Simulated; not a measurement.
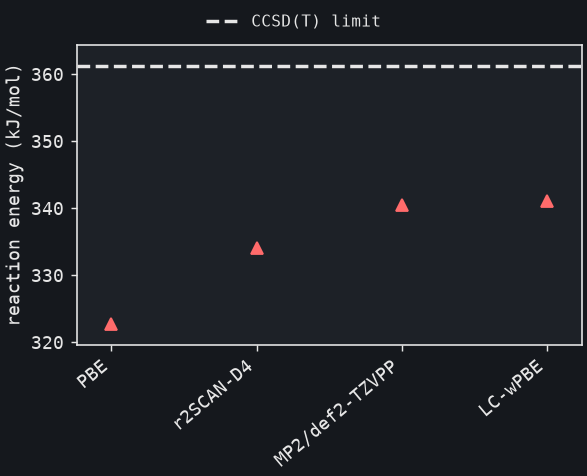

Electronic reaction energy of GaH₂OF ([OH][GaH][F]) → GaHOF ([OH][Ga][F]) [doublet] + H ([H]) [doublet] (SMILES in brackets) at several levels (functionals in def2-TZVPP unless a basis is named), isolated molecules at PBE0-D4 triple-zeta geometries, minima by their frequencies, no zero-point or thermal terms. The line is frozen-core CCSD(T) at the basis limit (MP2 extrapolated from triple and quadruple zeta, plus CCSD(T) less MP2 in a smaller set). No dispersion term is added to PBE and LC-wPBE. The distance of MP2/def2-TZVPP to the limit includes basis error. The limit lies 9.6 kJ/mol from CCSD(T)/def2-TZVPP, so the line itself is uncertain by a part of that.

> Which level comes closest to the line (CCSD(T) limit), and which misses most?

Closest LC-wPBE (341.1 kJ/mol), against 361.2 kJ/mol; farthest PBE (322.7 kJ/mol).

> Give the values.

| level | kJ/mol | less CCSD(T) limit |
| --- | --- | --- |
| PBE | 322.7 | −38.6 |
| r2SCAN-D4 | 334.0 | −27.2 |
| MP2/def2-TZVPP | 340.4 | −20.8 |
| LC-wPBE | 341.1 | −20.2 |
| CCSD(T) limit | 361.2 | 0.0 |

Caveats: no scalar relativity up to krypton; outer-core shells are correlated without core-valence functions, which makes the correlated values less sure.
